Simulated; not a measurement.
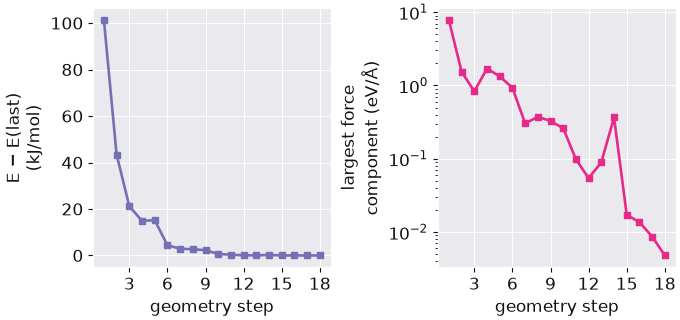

History of a geometry optimisation.

```
crystal:
  periodic: [false, false, false]
  atoms:
    - {symbol: B, position_ang: [0.270529, 0.300816, -0.650387]}
    - {symbol: O, position_ang: [-1.412174, 0.063648, -0.615139]}
    - {symbol: H, position_ang: [0.685482, -0.510039, -1.445064]}
    - {symbol: H, position_ang: [0.408496, 1.464749, -0.921259]}
    - {symbol: H, position_ang: [-1.003251, -0.148774, 0.136231]}
    - {symbol: C, position_ang: [0.525103, -0.064603, 0.885406]}
    - {symbol: H, position_ang: [-1.628586, -0.719323, -1.159779]}
    - {symbol: H, position_ang: [0.403181, -1.094828, 1.277468]}
    - {symbol: H, position_ang: [0.156140, 0.611637, 1.675172]}
    - {symbol: H, position_ang: [1.594979, 0.096717, 0.817453]}
basis:
  gaussian: {orbitals: def2-TZVP}
hamiltonian: {xc: pbe0, dispersion: d4}
relax: {f_tol: 0.005, max_steps: 200}
```

Launched with:
```bash
dft run in.yaml --threads 2 --pin off --events-out ev --progress --plain --max-ram 4352MiB
```

How did it end, and what did it gain?

The optimisation met its thresholds at geometry 18, counting the start as the first. The energy fell by about 100 kJ/mol from the first step to the last. The largest force on an atom goes from about 7.8 eV/Å at the start to 5 × 10⁻³ eV/Å at the end.

By which step was nine tenths of the energy gained?

By step 6 of 18.

Time and hardware: a run of the PBE0-D4/def2-TZVP calculation behind this (10 atoms in its input) needed 37 s (wall time) on 2 threads of Arm Neoverse V1. The host was shared, so the time is rough. The program was a development build.
